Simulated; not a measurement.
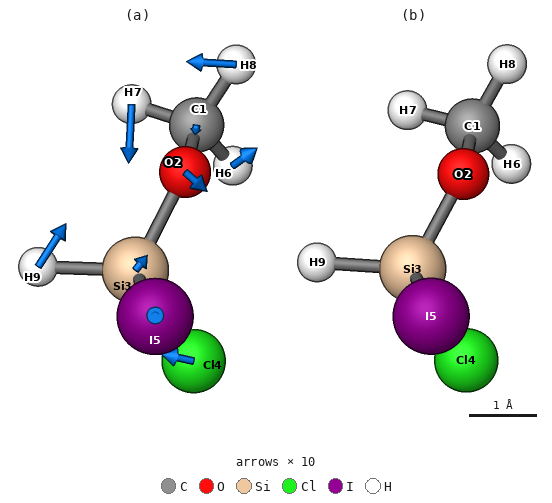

The structure of CH4ClIOSi before (left) and after (right) a relaxation, at one scale. The blue arrows give the displacements, magnified 10 times.

The picture is a ball-and-stick view, seen from a free direction.

The start comes from PBE-D4/def2-SVP.

These are results of RKS PBE0-D4/def2-TZVP, not measurements.

The input:
```yaml
crystal:
  periodic: [false, false, false]
  atoms:
    - {symbol: C, position_ang: [-0.575260, 0.138387, 1.334756]}
    - {symbol: O, position_ang: [-0.279047, 0.697360, 0.059779]}
    - {symbol: Si, position_ang: [0.606861, -0.060435, -1.121989]}
    - {symbol: Cl, position_ang: [-0.199251, -1.936381, -1.517818]}
    - {symbol: I, position_ang: [0.486586, 1.377588, -3.090119]}
    - {symbol: H, position_ang: [-1.095050, -0.840211, 1.242361]}
    - {symbol: H, position_ang: [0.344541, -0.006518, 1.944728]}
    - {symbol: H, position_ang: [-1.240879, 0.844476, 1.869186]}
    - {symbol: H, position_ang: [2.040099, -0.260466, -0.737984]}
basis:
  gaussian: {orbitals: def2-TZVP}
hamiltonian: {xc: pbe0, dispersion: d4}
relax: {f_tol: 0.005, max_steps: 150}
```

Question: Summarise the run.

Answer: Over 10 accepted moves (11 points after the start) the energy falls by 1.48 kcal/mol. The largest force component goes from 0.64 to 0.0044 eV/Å. The line search rejected the trial step at point 4 of the run, counted from 0. The largest move after the best rigid fit is that of H7, 0.091 Å. Largest moves by element: H 0.091 Å, Cl 0.053 Å, O 0.047 Å, I 0.037 Å, Si 0.031 Å, C 0.016 Å. Near-neighbour distances that change, for instance: O2–Si3 1.660 → 1.620 Å, Si3–Cl4 2.080 → 2.048 Å, Si3–I5 2.440 → 2.414 Å, Si3–H9 1.497 → 1.477 Å. The run took about 6 core-minutes on a shared host.
